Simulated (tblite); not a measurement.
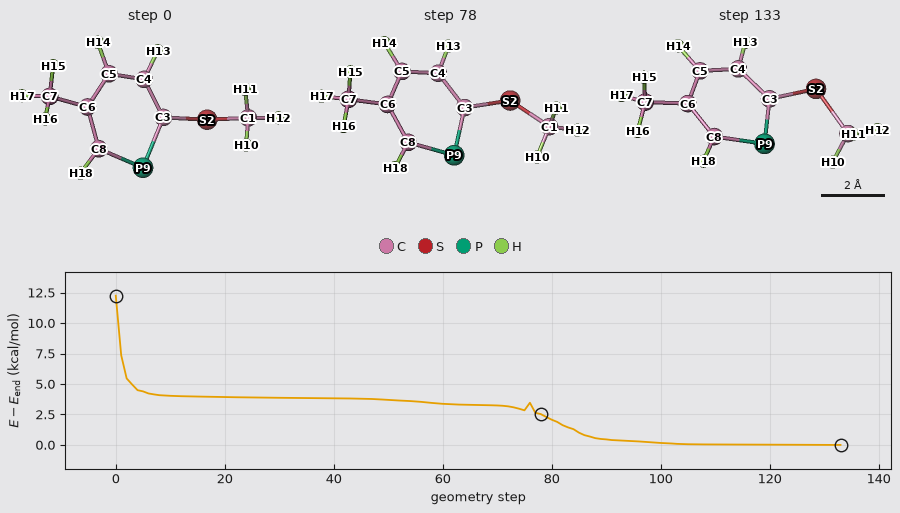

Frames of a relaxation of C₇H₉PS, marked on the history of the run. A ball-and-stick model, seen at a tilt.

Method: tblite, GFN2-xTB geometry optimisation, gas phase. 

Describe the path.

The atom that moves furthest after the best rigid fit is H11 (1.48 Å). Largest moves by element: H 1.48 Å, P 1.33 Å, S 1.21 Å, C 0.78 Å. Among the contacts that change: C8–P9 1.835 → 1.732 Å, C3–P9 1.843 → 1.749 Å, C4–C5 1.412 → 1.377 Å, C5–C6 1.418 → 1.395 Å. Bond angles that change, for instance: S2–C3–C4 120.8° → 115.4°, S2–C3–P9 116.6° → 120.6°, C1–S2–C3 98.5° → 102.3°. Groups turn about S2–C3 by about 85°, C6–C7 by about 40°. The energy falls by 12.3 kcal/mol in 133 geometry steps. From step 0 to 78: H11 moves most (0.75 Å), energy −9.72 kcal/mol. From step 78 to 133: H atoms move most (0.79 Å), energy −2.53 kcal/mol.

```json
{"step": "0", "E − E(0), kcal/mol": "0.00"}
{"step": "1", "E − E(0), kcal/mol": "-4.90"}
{"step": "2", "E − E(0), kcal/mol": "-6.80"}
{"step": "3", "E − E(0), kcal/mol": "-7.29"}
{"step": "4", "E − E(0), kcal/mol": "-7.76"}
{"step": "5", "E − E(0), kcal/mol": "-7.86"}
{"step": "6", "E − E(0), kcal/mol": "-8.03"}
{"step": "7", "E − E(0), kcal/mol": "-8.11"}
{"step": "8", "E − E(0), kcal/mol": "-8.17"}
{"step": "9", "E − E(0), kcal/mol": "-8.20"}
{"step": "10", "E − E(0), kcal/mol": "-8.22"}
{"step": "16", "E − E(0), kcal/mol": "-8.29"}
{"step": "23", "E − E(0), kcal/mol": "-8.35"}
{"step": "29", "E − E(0), kcal/mol": "-8.38"}
{"step": "36", "E − E(0), kcal/mol": "-8.41"}
{"step": "42", "E − E(0), kcal/mol": "-8.44"}
{"step": "49", "E − E(0), kcal/mol": "-8.53"}
{"step": "55", "E − E(0), kcal/mol": "-8.68"}
{"step": "62", "E − E(0), kcal/mol": "-8.92"}
{"step": "68", "E − E(0), kcal/mol": "-8.99"}
{"step": "75", "E − E(0), kcal/mol": "-9.41"}
{"step": "81", "E − E(0), kcal/mol": "-10.37"}
{"step": "88", "E − E(0), kcal/mol": "-11.70"}
{"step": "94", "E − E(0), kcal/mol": "-11.92"}
{"step": "101", "E − E(0), kcal/mol": "-12.11"}
{"step": "107", "E − E(0), kcal/mol": "-12.21"}
{"step": "114", "E − E(0), kcal/mol": "-12.22"}
{"step": "120", "E − E(0), kcal/mol": "-12.23"}
{"step": "127", "E − E(0), kcal/mol": "-12.25"}
{"step": "133", "E − E(0), kcal/mol": "-12.26"}
```

The GFN2-xTB geometry optimisation behind this (18 atoms in its input) took 1.9 s on one thread of Arm Neoverse N1, with a peak memory of 0.18 GiB. The host was shared with other jobs.
